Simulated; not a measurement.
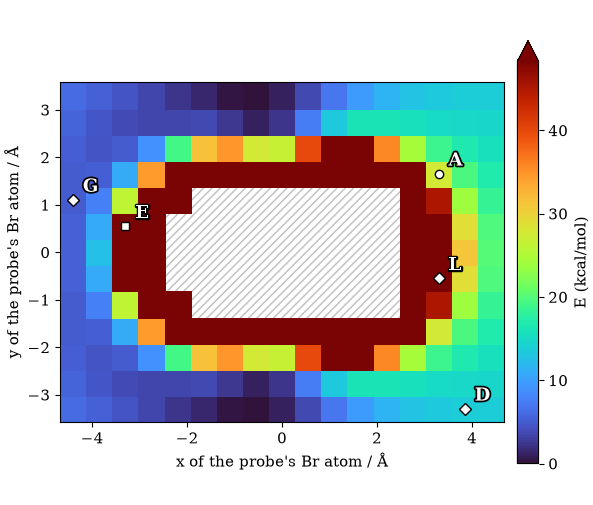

BFO (SMILES O=BF) with the probe Br-. The probe is moved over the molecule's main plane. Coordinates scanned: (1) x of the probe's Br atom; (2) y of the probe's Br atom. Nothing is relaxed (molecule and probe rigid). The scan uses a 17 × 13 grid; 93 points were computed and 85 follow by symmetry. At 43 points there is no value (left out of the scan, as a rule where atoms come close). Energies are in kcal/mol, from the lowest grid point. Energies and slopes of some neighbouring points disagree (a jump in structure or state, or too coarse a mesh). These are results of an electronic-structure code, RKS B3LYP-D4/def2-SVPD, not measurements.

Drawn: one coloured cell a grid point, one colour for all values above the top of the scale, hatched blanks where no value was computed, lettered points.

**Rank the lettered points by energy, lowest first.**

G (5 kcal/mol), D (14 kcal/mol), A (28 kcal/mol), E (49 kcal/mol), L (68 kcal/mol).

Timing: the run behind this (4 atoms in its input) needed 5.2 min on one thread of Intel Xeon Platinum 8488C (Sapphire Rapids). The host was shared, and the program was a development build.
